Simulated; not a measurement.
```xyz
10

C    -0.7379   -2.0302    1.0368
Ge    0.5442   -0.7040    1.7687
Ge    0.2647   -2.2945   -0.6552
S     1.8809   -0.8083   -0.0669
H    -1.7456   -1.6184    0.8829
H    -0.8112   -2.9435    1.6446
H     1.2798   -1.1617    3.0465
H    -0.0431    0.7085    1.9770
H     0.8306   -3.7178   -0.8489
H    -0.4931   -1.8522   -1.9255
```

Geometry: B3LYP-D3(BJ)/def2-SVP.

The calculation used isolated molecule in a Gaussian basis; Kohn-Sham density functional theory, functional PBE0.

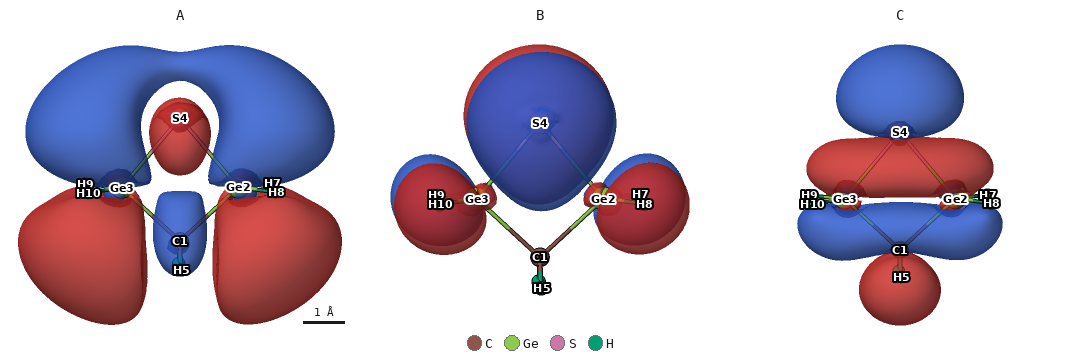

CH6Ge2S. Three frontier orbitals at ±0.04 Å⁻³ᐟ² (red and blue are the two phases), in no order.

Q: Which picture is the HOMO−1, the HOMO and the LUMO?

A: C is the HOMO−1 (−8.08 eV). It lies mainly on S4 (about 55 %), C1 (about 15 %), Ge2 (about 10 %) and Ge3 (about 10 %). B is the HOMO (−6.97 eV). It lies mainly on S4 (about 75 %), Ge2 (about 5 %) and Ge3 (about 5 %); largely a lone pair of S4. A is the LUMO (−0.77 eV). Its weight (Hirshfeld) is mainly on Ge2 (about 30 %), Ge3 (about 30 %), S4 (about 15 %) and C1 (about 5 %).

Q: What is the HOMO–LUMO gap?

A: 6.20 eV between the orbital energies.

Cost: the run behind this (10 atoms in its input) needed 52 s of wall time on 2 threads of AMD EPYC (Zen 3). The command was `dft run input.yaml --threads 2 --pin off --max-ram 4350MiB --events-out events.jsonl --progress --plain --runs-dir runs`. The host was shared, so the time is rough. The program was a development build.
